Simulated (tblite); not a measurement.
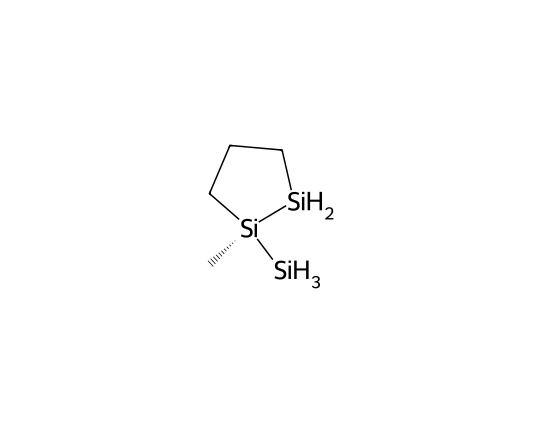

The picture comes from a calculation with tblite.

A structural formula.

Question: Write the SMILES.

Answer: C[Si@]1([SiH3])CCC[SiH2]1

Question: Give the formula, hydrogens included.

Answer: C4H14Si3.

Question: An optimisation with GFN2-xTB gave a structure of which point group?

Answer: C1.

Cost: the GFN2-xTB harmonic vibrations run behind this (21 atoms in its input) took 1.9 s of wall time on one thread of Arm Neoverse N1, with a peak memory of 0.18 GiB. The host was shared with other jobs.
